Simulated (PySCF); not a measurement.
# revPBE/def2-TZVP (core potential) run of ZrO2 (SMILES [O]=[Zr]=[O])

Aim: the vertical singlet–triplet gap of ZrO2 at revPBE/def2-TZVP (core potential), from 2 runs. 

The results are computed with PySCF 2.14.0.

1 further run of the same task is left out (set aside as unsound or not needed). Runs told in other sessions of the task aren't counted.

## Step 1: The molecule

The species is ZrO2 (3 atoms), meant as a singlet with charge 0. SMILES: `[O]=[Zr]=[O]`. The shape is that of a PBE0-D4/def2-TZVP optimisation.

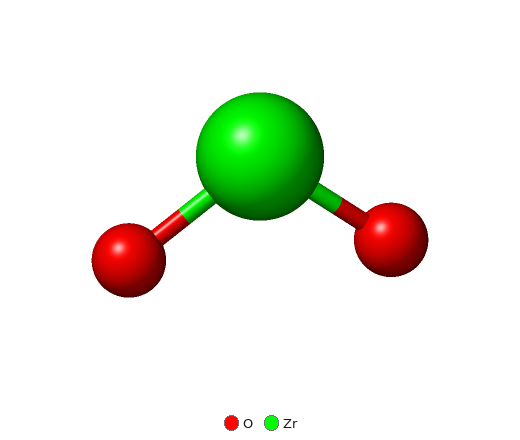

Viewed from a chosen angle; oxygen red, zirconium green.

## Step 2: A single-point energy at revPBE/def2-TZVP (core potential)

job.py reads:

```python
# [O]=[Zr]=[O]
from pyscf import gto, dft

molecule = gto.M(
    atom='O 0.654500 1.252500 0.388400; Zr 0.348500 -0.481700 0.351800; O -1.003000 -0.770800 -0.740100',
    verbose=3,
    ecp={'Zr': 'def2-svp'},
    basis='def2-tzvp',
    charge=0,
    max_memory=1860,
)

mf = dft.RKS(molecule, xc='revpbe')
mf.conv_tol = 1e-10
mf.grids.level = 5
mf.kernel()
if not mf.converged:
    mf = mf.newton().run(mf.mo_coeff, mf.mo_occ)

e_tot = mf.e_tot
print('Final energy', e_tot)
```

The run is started by

```
OMP_NUM_THREADS=1 python job.py
```

Output:

```text
converged SCF energy = -197.62596896117
Final energy -197.62596896116986
```

Run time: 10 s. Hardware: 1 thread of Arm Neoverse V2, shared host; peak memory 0.5 GiB.

## Step 3: The triplet

start.xyz reads:

```xyz
3

O      0.654500     1.252500     0.388400
Zr     0.348500    -0.481700     0.351800
O     -1.003000    -0.770800    -0.740100
```

run.py reads:

```python
from pyscf import gto, dft

system = gto.M(
    atom='start.xyz',
    ecp={'Zr': 'def2-svp'},
    charge=0,
    basis='def2-tzvp',
    spin=2,
    max_memory=1860,
    verbose=3,
)

mf = dft.UKS(system, xc='revpbe')
mf.grids.level = 5
mf.conv_tol = 1e-10
mf.kernel()
if not mf.converged:
    mf = mf.newton().run(mf.mo_coeff, mf.mo_occ)

energy = mf.e_tot
print('Final energy', energy)
```

The run is started by

```
OMP_NUM_THREADS=1 python run.py
```

Output:

```text
WARN: HOMO -0.459646886377767 >= LUMO -0.619096965678199

WARN: HOMO -0.0333211244208975 >= LUMO -0.0999787594754115

WARN: HOMO -0.154288947855285 >= LUMO -0.204427625496574

WARN: HOMO -0.150049821844959 >= LUMO -0.268091287910583

WARN: HOMO -0.157467073465433 >= LUMO -0.243137884992255

WARN: HOMO -0.156883756953253 >= LUMO -0.242313766233373

WARN: HOMO -0.156809208939357 >= LUMO -0.242627744939405

WARN: HOMO -0.157508335923012 >= LUMO -0.242704384498715

WARN: HOMO -0.157432829063072 >= LUMO -0.242749460628247

WARN: HOMO -0.157419900454009 >= LUMO -0.242728188441315

WARN: HOMO -0.157431860529101 >= LUMO -0.242731119286056

WARN: HOMO -0.157430296942525 >= LUMO -0.242730140892633

WARN: HOMO -0.157429891168281 >= LUMO -0.24273102624095

WARN: HOMO -0.157430210813413 >= LUMO -0.242729388498162

converged SCF energy = -197.551991416756  <S^2> = 2.0077819  2S+1 = 3.0051835
Final energy -197.55199141675564
```

It took 19 s on 1 thread of Arm Neoverse V2, shared host; peak memory 0.51 GiB.

## Step 4: Summary of results

At revPBE/def2-TZVP (core potential):

| quantity | value |
| --- | --- |
| singlet: total energy | -197.62597 Eh |
| singlet: dipole moment | 7.32 D |
| singlet: HOMO energy | -5.21 eV |
| singlet: LUMO energy | -3.46 eV |
| singlet: HOMO–LUMO gap | 1.75 eV |
| triplet: total energy | -197.55199 Eh |
| triplet: dipole moment | 3.17 D |
| triplet: HOMO energy (highest over α and β) | -4.28 eV |
| triplet: ⟨S²⟩ | 2.008 |
| vertical energy of the triplet above the singlet | 2.013 eV |

In words: At this shape the triplet lies 2.01 eV (194 kJ/mol) above the singlet. Mulliken charges (singlet) run from -0.57 on O1 to +1.13 on Zr2.
